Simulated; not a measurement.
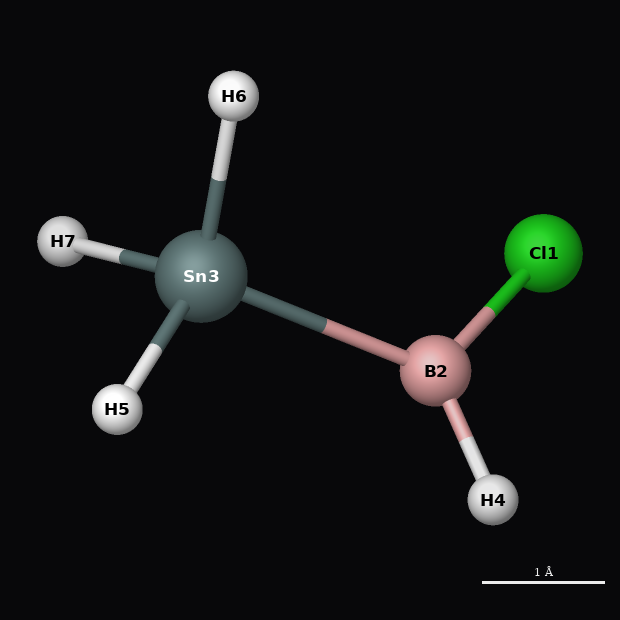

The atoms are numbered. The geometry was computed by an optimisation with PBE0-D4/def2-TZVP. No frequency run is at hand to confirm it as a minimum.

Give the bond lengths.

```csv
bond,length (Å)
Cl1–B2,1.736
B2–Sn3,2.255
B2–H4,1.193
Sn3–H5,1.708
Sn3–H6,1.708
Sn3–H7,1.709
```

Timing: the PBE0-D4/def2-TZVP run behind this (7 atoms in its input) took 18 s of wall time on 2 threads of Arm Neoverse V2. The host was shared, and the program was a development build.
